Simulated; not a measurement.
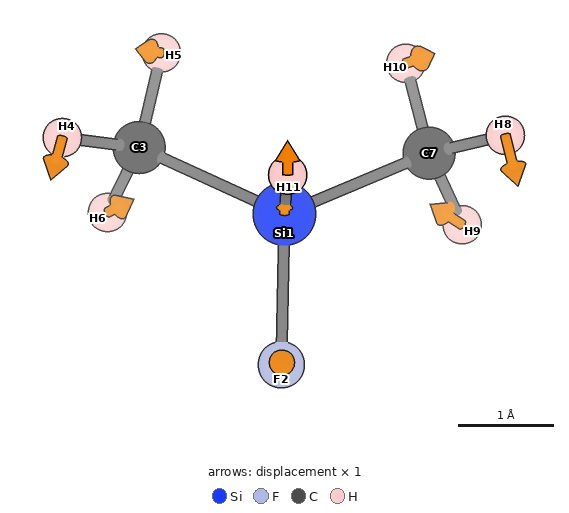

This is a relaxation of C₂H₇FSi. The starting structure is drawn; orange arrows show the displacements, at their true length. The two geometries are superimposed by the best rigid fit.

Style: ball-and-stick. Shown from a free direction.

The run prepares the start of a later molecular dynamics calculation, from a guessed geometry.

Theory: RKS LDA/6-31G.

The input:
```yaml
crystal:
  periodic: [false, false, false]
  atoms:
    - { symbol: Si, position_ang: [0.0, 0.0, 0.0] }
    - { symbol: F, position_ang: [0.0, 0.0, 1.59] }
    - { symbol: C, position_ang: [1.7634, 0.0, -0.6227] }
    - { symbol: H, position_ang: [2.1111, -1.0463, -0.7509] }
    - { symbol: H, position_ang: [1.8119, 0.5276, -1.5981] }
    - { symbol: H, position_ang: [2.4154, 0.5187, 0.1108] }
    - { symbol: C, position_ang: [-0.8808, 1.5259, -0.6227] }
    - { symbol: H, position_ang: [-1.9334, 1.2723, -0.8671] }
    - { symbol: H, position_ang: [-0.8624, 2.3106, 0.1622] }
    - { symbol: H, position_ang: [-0.3704, 1.9025, -1.5336] }
    - { symbol: H, position_ang: [-0.6877, -1.1914, -0.4862] }
basis:
  gaussian: { orbitals: "6-31G" }
hamiltonian:
  xc: lda
relax:
  f_tol: 0.02
  max_steps: 40
```

Run as
```bash
dft run input.yaml --threads 1 --pin off --max-ram 2048MiB --backend cpu --events-out ev --progress --plain --runs-dir out
```

Atoms of which element are displaced furthest, and by how much?

Hydrogen: up to 0.62 Å, against 0.40 Å for fluorine.

Describe the change and its energy.

The atom that moves furthest after the best rigid fit is H8 (0.62 Å). By element the largest moves are H 0.62 Å, F 0.40 Å, Si 0.17 Å, C 0.08 Å. Some distances before and after: Si1–F2 1.590 → 1.705 Å, Si1–H11 1.459 → 1.521 Å, Si1–C3 1.870 → 1.877 Å, C3–H4 1.110 → 1.104 Å. Bond angles that change, for instance: F2–Si1–H11 109.5° → 106.3°, Si1–C7–H8 109.5° → 111.6°, Si1–C3–H4 109.5° → 111.6°. Among other motions, groups turn about Si1–C7 by about 35°, Si1–C3 by about 30°. After 7 accepted moves (9 points after the start) the energy has fallen by 0.361 eV. The largest force component goes from 4.1 to 0.009 eV/Å. The line search rejected the trial steps at points 4, 7 of the run, counted from 0. The forces were under the threshold at step 5 (counted from 0), but the run went on from there. The run took 18 s on 1 thread of Arm Neoverse V2, on a shared host, peak memory 0.13 GiB.

Limits of the set-up: the basis has no polarisation functions, which atoms past neon need.
